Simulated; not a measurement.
```yaml
crystal:
  periodic: [false, false, false]
  atoms:
    - {symbol: Cl, position_ang: [-1.976350, 0.034717, -0.544448]}
    - {symbol: Al, position_ang: [0.041719, 0.183670, -0.038608]}
    - {symbol: I, position_ang: [1.216568, -1.844532, 0.691418]}
    - {symbol: H, position_ang: [0.773663, 1.565844, -0.128661]}
basis:
  gaussian: {orbitals: def2-TZVPP}
hamiltonian: {xc: {name: B3LYP}, dispersion: d4}
```

What structure does this define?

Formula AlClHI. As SMILES it reads `[Cl][AlH][I]`. The point group is Cs. All atoms lie on one plane. Coordination: 1 Al trigonal planar.

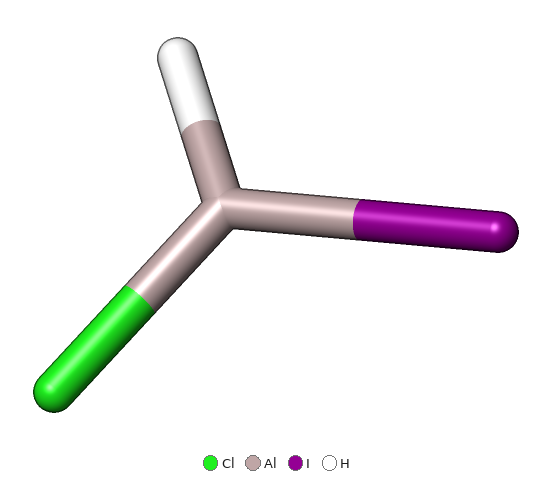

Source: calculation with the program.

Timing: the B3LYP-D4/def2-TZVPP run behind this (4 atoms in its input) took 3.7 s of wall time on 2 threads (processor not recorded). The program was a development build.
